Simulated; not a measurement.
Molecular dynamics, with input and output: GeH$_{3}$Cl$_{3}$O$_{2}$ (part 1 of 3)

System: GeH$_{3}$Cl$_{3}$O$_{2}$.
Method: RKS PBE0/def2-SVP.

It belongs to a series of runs on one base structure; here: dynamics from the highest image of the converged band. Figures and captions count atoms from 1; the log counts them from 0 in places.

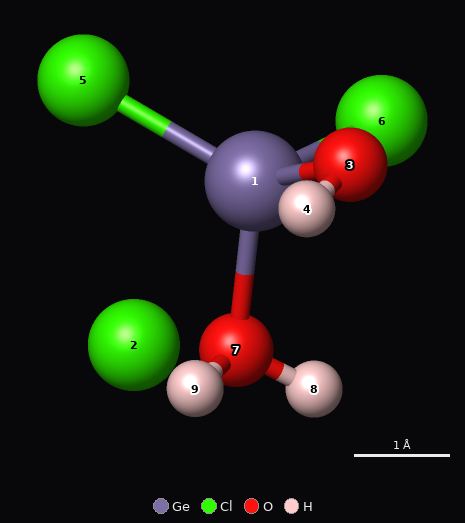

Fig. 1: The input geometry (ball-and-stick view, seen at an oblique angle; atoms are numbered from 1 in the order of the input). Sticks mark near contacts.

Input file
```yaml
crystal:
  periodic: [false, false, false]
  atoms:
    - { symbol: Ge, position_ang: [-0.391373, -0.014162, -0.449602] }
    - { symbol: Cl, position_ang: [0.280513, 0.74151, 2.115674] }
    - { symbol: O, position_ang: [1.11588, -0.861765, -0.257464] }
    - { symbol: H, position_ang: [1.511078, -0.537974, 0.572317] }
    - { symbol: Cl, position_ang: [-0.533126, 2.017109, -1.023748] }
    - { symbol: Cl, position_ang: [-1.331973, -1.149226, -2.010383] }
    - { symbol: O, position_ang: [-1.748345, -0.39485, 0.847154] }
    - { symbol: H, position_ang: [-2.067636, -1.311622, 0.854837] }
    - { symbol: H, position_ang: [-1.151118, -0.070819, 1.703817] }
basis:
  gaussian: { orbitals: def2-SVP }
hamiltonian:
  xc: pbe0
md:
  timestep: 0.5
  n_steps: 200
  ensemble: nve
  temperature: 100.0
  initial_velocities: maxwell_boltzmann
  seed: 9769
```

Hardware: 4 threads of Arm Neoverse V1, 24 GiB of memory available, shared host.

Run as:
```bash
dft run input.yaml --threads 4 --pin off --max-ram 5120MiB --backend cpu --events-out ev --progress --plain --runs-dir out
```

Output
```
Engine: dft, aarch64-unknown-linux-gnu
Functional definition: PBE0
  parameter a = 0.25
  parameter kappa = 0.804
  parameter beta = 0.06672455060314922
  exchange = (1 - a)*pbe_x(kappa = kappa, mu = beta*pi^2/3) + a*exact_x
  correlation = pbe_c(beta = beta)
1290 factors; integrals over basis functions are off by at most 2.8e-4 eV
mean field evaluation 1: about -98180.3270 eV, gradient 6.1e1 eV
mean field evaluation 2: about -98167.0304 eV, gradient 1.0e2 eV
mean field evaluation 4: about -98186.8283 eV, gradient 5.0e0 eV
mean field evaluation 8: about -98186.8919 eV, gradient 3.5e-1 eV
mean field evaluation 16: about -98186.8922 eV, gradient 2.2e-5 eV
mean field -98186.89221960 eV, -3608.3017356043 hartree, gradient 2.2e-5 eV, S^2 0.000000; 0 other end points of the search recorded, 0 dependent functions left out
the calculation of the forces begins
reference -98186.89224288 eV, -3608.3017364599 hartree; 51, 51 occupied and 78, 78 virtual orbitals, 1290 factors
md step     0: t =     0.00 fs  T =   100.0 K  F+E_penalty+E_count = -98186.89221960 eV  E_kin = 0.090482 eV  conserved = -98186.80173760 eV  (29 SCF iters)
these checks for a lower state are left out or cut short: starts, cluster_reference, orbital_swaps, neighbouring_geometries, increment
1290 factors; integrals over basis functions are off by at most 2.8e-4 eV
mean field -98186.89039427 eV, -3608.3016685246 hartree, gradient 1.3e-5 eV, S^2 0.000000; 0 other end points of the search recorded, 0 dependent functions left out
the calculation of the forces begins
reference -98186.89041756 eV, -3608.3016693805 hartree; 51, 51 occupied and 78, 78 virtual orbitals, 1290 factors
md step     1: t =     0.50 fs  T =    98.0 K  F+E_penalty+E_count = -98186.89039427 eV  E_kin = 0.088712 eV  conserved = -98186.80168221 eV  (32 SCF iters)
[... from here on the SCF iterations and repeated set-up lines of each step are left out, up to the last step ...]
md step     2: t =     1.00 fs  T =    92.9 K  F+E_penalty+E_count = -98186.88563496 eV  E_kin = 0.084074 eV  conserved = -98186.80156051 eV  (25 SCF iters)
md step     3: t =     1.50 fs  T =    86.6 K  F+E_penalty+E_count = -98186.87981302 eV  E_kin = 0.078384 eV  conserved = -98186.80142935 eV  (25 SCF iters)
md step     4: t =     2.00 fs  T =    81.4 K  F+E_penalty+E_count = -98186.87496879 eV  E_kin = 0.073627 eV  conserved = -98186.80134204 eV  (25 SCF iters)
md step     5: t =     2.50 fs  T =    78.6 K  F+E_penalty+E_count = -98186.87246833 eV  E_kin = 0.071138 eV  conserved = -98186.80133078 eV  (25 SCF iters)
md step     6: t =     3.00 fs  T =    78.6 K  F+E_penalty+E_count = -98186.87248831 eV  E_kin = 0.071090 eV  conserved = -98186.80139847 eV  (26 SCF iters)
md step     7: t =     3.50 fs  T =    80.1 K  F+E_penalty+E_count = -98186.87397024 eV  E_kin = 0.072452 eV  conserved = -98186.80151802 eV  (24 SCF iters)
md step     8: t =     4.00 fs  T =    81.1 K  F+E_penalty+E_count = -98186.87505656 eV  E_kin = 0.073418 eV  conserved = -98186.80163876 eV  (26 SCF iters)
md step     9: t =     4.50 fs  T =    79.8 K  F+E_penalty+E_count = -98186.87389543 eV  E_kin = 0.072193 eV  conserved = -98186.80170233 eV  (26 SCF iters)
md step    10: t =     5.00 fs  T =    75.0 K  F+E_penalty+E_count = -98186.86954906 eV  E_kin = 0.067881 eV  conserved = -98186.80166826 eV  (26 SCF iters)
md step    11: t =     5.50 fs  T =    67.5 K  F+E_penalty+E_count = -98186.86260042 eV  E_kin = 0.061059 eV  conserved = -98186.80154110 eV  (26 SCF iters)
md step    12: t =     6.00 fs  T =    59.3 K  F+E_penalty+E_count = -98186.85505312 eV  E_kin = 0.053673 eV  conserved = -98186.80137975 eV  (26 SCF iters)
md step    13: t =     6.50 fs  T =    53.2 K  F+E_penalty+E_count = -98186.84940701 eV  E_kin = 0.048135 eV  conserved = -98186.80127191 eV  (24 SCF iters)
md step    14: t =     7.00 fs  T =    50.9 K  F+E_penalty+E_count = -98186.84732008 eV  E_kin = 0.046040 eV  conserved = -98186.80128020 eV  (25 SCF iters)
md step    15: t =     7.50 fs  T =    52.2 K  F+E_penalty+E_count = -98186.84866668 eV  E_kin = 0.047269 eV  conserved = -98186.80139796 eV  (24 SCF iters)
md step    16: t =     8.00 fs  T =    55.4 K  F+E_penalty+E_count = -98186.85163614 eV  E_kin = 0.050082 eV  conserved = -98186.80155417 eV  (26 SCF iters)
md step    17: t =     8.50 fs  T =    57.6 K  F+E_penalty+E_count = -98186.85380483 eV  E_kin = 0.052143 eV  conserved = -98186.80166219 eV  (26 SCF iters)
md step    18: t =     9.00 fs  T =    57.2 K  F+E_penalty+E_count = -98186.85346120 eV  E_kin = 0.051790 eV  conserved = -98186.80167167 eV  (26 SCF iters)
md step    19: t =     9.50 fs  T =    53.9 K  F+E_penalty+E_count = -98186.85040081 eV  E_kin = 0.048813 eV  conserved = -98186.80158818 eV  (25 SCF iters)
md step    20: t =    10.00 fs  T =    49.1 K  F+E_penalty+E_count = -98186.84587107 eV  E_kin = 0.044413 eV  conserved = -98186.80145855 eV  (25 SCF iters)
md step    21: t =    10.50 fs  T =    44.8 K  F+E_penalty+E_count = -98186.84186338 eV  E_kin = 0.040521 eV  conserved = -98186.80134216 eV  (26 SCF iters)
md step    22: t =    11.00 fs  T =    43.0 K  F+E_penalty+E_count = -98186.84018643 eV  E_kin = 0.038900 eV  conserved = -98186.80128627 eV  (29 SCF iters)
md step    23: t =    11.50 fs  T =    44.7 K  F+E_penalty+E_count = -98186.84171357 eV  E_kin = 0.040401 eV  conserved = -98186.80131220 eV  (24 SCF iters)
md step    24: t =    12.00 fs  T =    49.3 K  F+E_penalty+E_count = -98186.84603929 eV  E_kin = 0.044629 eV  conserved = -98186.80141060 eV  (25 SCF iters)
md step    25: t =    12.50 fs  T =    55.4 K  F+E_penalty+E_count = -98186.85162771 eV  E_kin = 0.050084 eV  conserved = -98186.80154404 eV  (25 SCF iters)
md step    26: t =    13.00 fs  T =    60.5 K  F+E_penalty+E_count = -98186.85641005 eV  E_kin = 0.054753 eV  conserved = -98186.80165712 eV  (24 SCF iters)
md step    27: t =    13.50 fs  T =    63.0 K  F+E_penalty+E_count = -98186.85865808 eV  E_kin = 0.056962 eV  conserved = -98186.80169593 eV  (26 SCF iters)
md step    28: t =    14.00 fs  T =    62.1 K  F+E_penalty+E_count = -98186.85781456 eV  E_kin = 0.056180 eV  conserved = -98186.80163479 eV  (26 SCF iters)
md step    29: t =    14.50 fs  T =    59.0 K  F+E_penalty+E_count = -98186.85486684 eV  E_kin = 0.053369 eV  conserved = -98186.80149793 eV  (24 SCF iters)
md step    30: t =    15.00 fs  T =    55.9 K  F+E_penalty+E_count = -98186.85194712 eV  E_kin = 0.050590 eV  conserved = -98186.80135703 eV  (24 SCF iters)
md step    31: t =    15.50 fs  T =    55.2 K  F+E_penalty+E_count = -98186.85122455 eV  E_kin = 0.049931 eV  conserved = -98186.80129402 eV  (26 SCF iters)
md step    32: t =    16.00 fs  T =    57.8 K  F+E_penalty+E_count = -98186.85366315 eV  E_kin = 0.052315 eV  conserved = -98186.80134801 eV  (26 SCF iters)
md step    33: t =    16.50 fs  T =    62.9 K  F+E_penalty+E_count = -98186.85843435 eV  E_kin = 0.056947 eV  conserved = -98186.80148740 eV  (26 SCF iters)
md step    34: t =    17.00 fs  T =    68.3 K  F+E_penalty+E_count = -98186.86339200 eV  E_kin = 0.061760 eV  conserved = -98186.80163210 eV  (24 SCF iters)
md step    35: t =    17.50 fs  T =    71.4 K  F+E_penalty+E_count = -98186.86628489 eV  E_kin = 0.064579 eV  conserved = -98186.80170633 eV  (25 SCF iters)
md step    36: t =    18.00 fs  T =    71.0 K  F+E_penalty+E_count = -98186.86592293 eV  E_kin = 0.064243 eV  conserved = -98186.80168009 eV  (32 SCF iters)
md step    37: t =    18.50 fs  T =    67.5 K  F+E_penalty+E_count = -98186.86266428 eV  E_kin = 0.061089 eV  conserved = -98186.80157523 eV  (25 SCF iters)
md step    38: t =    19.00 fs  T =    62.6 K  F+E_penalty+E_count = -98186.85810376 eV  E_kin = 0.056659 eV  conserved = -98186.80144440 eV  (25 SCF iters)
md step    39: t =    19.50 fs  T =    58.5 K  F+E_penalty+E_count = -98186.85426572 eV  E_kin = 0.052923 eV  conserved = -98186.80134316 eV  (25 SCF iters)
md step    40: t =    20.00 fs  T =    56.8 K  F+E_penalty+E_count = -98186.85272937 eV  E_kin = 0.051419 eV  conserved = -98186.80130988 eV  (25 SCF iters)
md step    41: t =    20.50 fs  T =    58.2 K  F+E_penalty+E_count = -98186.85401682 eV  E_kin = 0.052661 eV  conserved = -98186.80135535 eV  (26 SCF iters)
md step    42: t =    21.00 fs  T =    61.8 K  F+E_penalty+E_count = -98186.85741719 eV  E_kin = 0.055956 eV  conserved = -98186.80146126 eV  (25 SCF iters)
md step    43: t =    21.50 fs  T =    66.0 K  F+E_penalty+E_count = -98186.86127937 eV  E_kin = 0.059694 eV  conserved = -98186.80158502 eV  (25 SCF iters)
md step    44: t =    22.00 fs  T =    68.5 K  F+E_penalty+E_count = -98186.86369040 eV  E_kin = 0.062018 eV  conserved = -98186.80167224 eV  (27 SCF iters)
md step    45: t =    22.50 fs  T =    68.1 K  F+E_penalty+E_count = -98186.86332947 eV  E_kin = 0.061652 eV  conserved = -98186.80167751 eV  (30 SCF iters)
md step    46: t =    23.00 fs  T =    64.7 K  F+E_penalty+E_count = -98186.86016108 eV  E_kin = 0.058572 eV  conserved = -98186.80158950 eV  (26 SCF iters)
md step    47: t =    23.50 fs  T =    59.8 K  F+E_penalty+E_count = -98186.85558611 eV  E_kin = 0.054140 eV  conserved = -98186.80144602 eV  (27 SCF iters)
md step    48: t =    24.00 fs  T =    55.8 K  F+E_penalty+E_count = -98186.85183773 eV  E_kin = 0.050515 eV  conserved = -98186.80132255 eV  (25 SCF iters)
md step    49: t =    24.50 fs  T =    54.7 K  F+E_penalty+E_count = -98186.85081935 eV  E_kin = 0.049528 eV  conserved = -98186.80129088 eV  (26 SCF iters)
md step    50: t =    25.00 fs  T =    57.1 K  F+E_penalty+E_count = -98186.85301835 eV  E_kin = 0.051647 eV  conserved = -98186.80137184 eV  (26 SCF iters)
md step    51: t =    25.50 fs  T =    61.5 K  F+E_penalty+E_count = -98186.85719592 eV  E_kin = 0.055676 eV  conserved = -98186.80151952 eV  (26 SCF iters)
md step    52: t =    26.00 fs  T =    65.7 K  F+E_penalty+E_count = -98186.86107829 eV  E_kin = 0.059426 eV  conserved = -98186.80165274 eV  (26 SCF iters)
md step    53: t =    26.50 fs  T =    67.3 K  F+E_penalty+E_count = -98186.86259162 eV  E_kin = 0.060886 eV  conserved = -98186.80170597 eV  (32 SCF iters)
md step    54: t =    27.00 fs  T =    65.4 K  F+E_penalty+E_count = -98186.86087748 eV  E_kin = 0.059215 eV  conserved = -98186.80166237 eV  (32 SCF iters)
md step    55: t =    27.50 fs  T =    60.8 K  F+E_penalty+E_count = -98186.85657770 eV  E_kin = 0.055025 eV  conserved = -98186.80155227 eV  (32 SCF iters)
md step    56: t =    28.00 fs  T =    55.2 K  F+E_penalty+E_count = -98186.85138529 eV  E_kin = 0.049955 eV  conserved = -98186.80142985 eV  (26 SCF iters)
md step    57: t =    28.50 fs  T =    50.7 K  F+E_penalty+E_count = -98186.84720788 eV  E_kin = 0.045861 eV  conserved = -98186.80134658 eV  (25 SCF iters)
md step    58: t =    29.00 fs  T =    48.7 K  F+E_penalty+E_count = -98186.84535493 eV  E_kin = 0.044021 eV  conserved = -98186.80133350 eV  (26 SCF iters)
md step    59: t =    29.50 fs  T =    49.3 K  F+E_penalty+E_count = -98186.84603935 eV  E_kin = 0.044646 eV  conserved = -98186.80139374 eV  (25 SCF iters)
md step    60: t =    30.00 fs  T =    51.7 K  F+E_penalty+E_count = -98186.84832547 eV  E_kin = 0.046823 eV  conserved = -98186.80150270 eV  (27 SCF iters)
md step    61: t =    30.50 fs  T =    54.1 K  F+E_penalty+E_count = -98186.85052238 eV  E_kin = 0.048907 eV  conserved = -98186.80161495 eV  (26 SCF iters)
md step    62: t =    31.00 fs  T =    54.4 K  F+E_penalty+E_count = -98186.85090507 eV  E_kin = 0.049226 eV  conserved = -98186.80167896 eV  (33 SCF iters)
md step    63: t =    31.50 fs  T =    51.8 K  F+E_penalty+E_count = -98186.84852145 eV  E_kin = 0.046863 eV  conserved = -98186.80165815 eV  (25 SCF iters)
md step    64: t =    32.00 fs  T =    46.6 K  F+E_penalty+E_count = -98186.84374401 eV  E_kin = 0.042191 eV  conserved = -98186.80155344 eV  (26 SCF iters)
md step    65: t =    32.50 fs  T =    40.7 K  F+E_penalty+E_count = -98186.83822930 eV  E_kin = 0.036817 eV  conserved = -98186.80141239 eV  (25 SCF iters)
md step    66: t =    33.00 fs  T =    36.3 K  F+E_penalty+E_count = -98186.83416980 eV  E_kin = 0.032860 eV  conserved = -98186.80131008 eV  (26 SCF iters)
md step    67: t =    33.50 fs  T =    35.2 K  F+E_penalty+E_count = -98186.83314083 eV  E_kin = 0.031835 eV  conserved = -98186.80130617 eV  (26 SCF iters)
md step    68: t =    34.00 fs  T =    37.4 K  F+E_penalty+E_count = -98186.83519953 eV  E_kin = 0.033795 eV  conserved = -98186.80140410 eV  (29 SCF iters)
md step    69: t =    34.50 fs  T =    41.2 K  F+E_penalty+E_count = -98186.83883833 eV  E_kin = 0.037292 eV  conserved = -98186.80154648 eV  (26 SCF iters)
md step    70: t =    35.00 fs  T =    44.4 K  F+E_penalty+E_count = -98186.84185383 eV  E_kin = 0.040201 eV  conserved = -98186.80165318 eV  (25 SCF iters)
md step    71: t =    35.50 fs  T =    45.2 K  F+E_penalty+E_count = -98186.84256821 eV  E_kin = 0.040897 eV  conserved = -98186.80167083 eV  (24 SCF iters)
md step    72: t =    36.00 fs  T =    43.2 K  F+E_penalty+E_count = -98186.84066165 eV  E_kin = 0.039064 eV  conserved = -98186.80159786 eV  (24 SCF iters)
md step    73: t =    36.50 fs  T =    39.5 K  F+E_penalty+E_count = -98186.83722200 eV  E_kin = 0.035746 eV  conserved = -98186.80147572 eV  (25 SCF iters)
md step    74: t =    37.00 fs  T =    36.2 K  F+E_penalty+E_count = -98186.83412234 eV  E_kin = 0.032761 eV  conserved = -98186.80136167 eV  (26 SCF iters)
md step    75: t =    37.50 fs  T =    35.2 K  F+E_penalty+E_count = -98186.83313071 eV  E_kin = 0.031827 eV  conserved = -98186.80130326 eV  (24 SCF iters)
md step    76: t =    38.00 fs  T =    37.4 K  F+E_penalty+E_count = -98186.83515744 eV  E_kin = 0.033835 eV  conserved = -98186.80132278 eV  (24 SCF iters)
md step    77: t =    38.50 fs  T =    42.5 K  F+E_penalty+E_count = -98186.83989728 eV  E_kin = 0.038485 eV  conserved = -98186.80141222 eV  (24 SCF iters)
md step    78: t =    39.00 fs  T =    49.1 K  F+E_penalty+E_count = -98186.84595344 eV  E_kin = 0.044417 eV  conserved = -98186.80153687 eV  (25 SCF iters)
md step    79: t =    39.50 fs  T =    55.0 K  F+E_penalty+E_count = -98186.85138895 eV  E_kin = 0.049743 eV  conserved = -98186.80164596 eV  (25 SCF iters)
md step    80: t =    40.00 fs  T =    58.4 K  F+E_penalty+E_count = -98186.85452662 eV  E_kin = 0.052836 eV  conserved = -98186.80169088 eV  (25 SCF iters)
md step    81: t =    40.50 fs  T =    58.6 K  F+E_penalty+E_count = -98186.85470332 eV  E_kin = 0.053056 eV  conserved = -98186.80164722 eV  (25 SCF iters)
md step    82: t =    41.00 fs  T =    56.5 K  F+E_penalty+E_count = -98186.85262906 eV  E_kin = 0.051096 eV  conserved = -98186.80153290 eV  (26 SCF iters)
md step    83: t =    41.50 fs  T =    53.8 K  F+E_penalty+E_count = -98186.85009038 eV  E_kin = 0.048684 eV  conserved = -98186.80140647 eV  (24 SCF iters)
md step    84: t =    42.00 fs  T =    52.7 K  F+E_penalty+E_count = -98186.84903994 eV  E_kin = 0.047701 eV  conserved = -98186.80133894 eV  (26 SCF iters)
md step    85: t =    42.50 fs  T =    54.3 K  F+E_penalty+E_count = -98186.85051426 eV  E_kin = 0.049144 eV  conserved = -98186.80137021 eV  (26 SCF iters)
md step    86: t =    43.00 fs  T =    58.1 K  F+E_penalty+E_count = -98186.85403272 eV  E_kin = 0.052551 eV  conserved = -98186.80148126 eV  (26 SCF iters)
md step    87: t =    43.50 fs  T =    62.2 K  F+E_penalty+E_count = -98186.85788610 eV  E_kin = 0.056280 eV  conserved = -98186.80160647 eV  (26 SCF iters)
md step    88: t =    44.00 fs  T =    64.6 K  F+E_penalty+E_count = -98186.86013026 eV  E_kin = 0.058453 eV  conserved = -98186.80167676 eV  (32 SCF iters)
md step    89: t =    44.50 fs  T =    64.1 K  F+E_penalty+E_count = -98186.85964033 eV  E_kin = 0.057979 eV  conserved = -98186.80166103 eV  (32 SCF iters)
md step    90: t =    45.00 fs  T =    60.8 K  F+E_penalty+E_count = -98186.85661410 eV  E_kin = 0.055039 eV  conserved = -98186.80157478 eV  (26 SCF iters)
md step    91: t =    45.50 fs  T =    56.2 K  F+E_penalty+E_count = -98186.85235337 eV  E_kin = 0.050889 eV  conserved = -98186.80146406 eV  (30 SCF iters)
md step    92: t =    46.00 fs  T =    52.1 K  F+E_penalty+E_count = -98186.84856261 eV  E_kin = 0.047184 eV  conserved = -98186.80137880 eV  (26 SCF iters)
md step    93: t =    46.50 fs  T =    50.0 K  F+E_penalty+E_count = -98186.84656830 eV  E_kin = 0.045216 eV  conserved = -98186.80135257 eV  (26 SCF iters)
md step    94: t =    47.00 fs  T =    50.2 K  F+E_penalty+E_count = -98186.84678338 eV  E_kin = 0.045390 eV  conserved = -98186.80139321 eV  (26 SCF iters)
md step    95: t =    47.50 fs  T =    52.0 K  F+E_penalty+E_count = -98186.84857621 eV  E_kin = 0.047094 eV  conserved = -98186.80148245 eV  (25 SCF iters)
md step    96: t =    48.00 fs  T =    54.1 K  F+E_penalty+E_count = -98186.85055427 eV  E_kin = 0.048970 eV  conserved = -98186.80158405 eV  (24 SCF iters)
md step    97: t =    48.50 fs  T =    54.7 K  F+E_penalty+E_count = -98186.85114845 eV  E_kin = 0.049495 eV  conserved = -98186.80165373 eV  (25 SCF iters)
md step    98: t =    49.00 fs  T =    52.7 K  F+E_penalty+E_count = -98186.84930408 eV  E_kin = 0.047647 eV  conserved = -98186.80165728 eV  (25 SCF iters)
md step    99: t =    49.50 fs  T =    48.0 K  F+E_penalty+E_count = -98186.84500752 eV  E_kin = 0.043421 eV  conserved = -98186.80158680 eV  (24 SCF iters)
md step   100: t =    50.00 fs  T =    41.9 K  F+E_penalty+E_count = -98186.83939312 eV  E_kin = 0.037923 eV  conserved = -98186.80146965 eV  (24 SCF iters)
md step   101: t =    50.50 fs  T =    36.4 K  F+E_penalty+E_count = -98186.83430210 eV  E_kin = 0.032941 eV  conserved = -98186.80136107 eV  (26 SCF iters)
md step   102: t =    51.00 fs  T =    33.3 K  F+E_penalty+E_count = -98186.83142286 eV  E_kin = 0.030105 eV  conserved = -98186.80131759 eV  (26 SCF iters)
md step   103: t =    51.50 fs  T =    33.2 K  F+E_penalty+E_count = -98186.83142674 eV  E_kin = 0.030064 eV  conserved = -98186.80136322 eV  (25 SCF iters)
md step   104: t =    52.00 fs  T =    35.5 K  F+E_penalty+E_count = -98186.83360822 eV  E_kin = 0.032136 eV  conserved = -98186.80147189 eV  (26 SCF iters)
md step   105: t =    52.50 fs  T =    38.4 K  F+E_penalty+E_count = -98186.83628424 eV  E_kin = 0.034701 eV  conserved = -98186.80158284 eV  (26 SCF iters)
```

Cost: the PBE0/def2-SVP dynamics run behind this (9 atoms in its input) took 8.9 min of wall time on 4 threads of Arm Neoverse V1. The machine was shared, and the program was a development build.
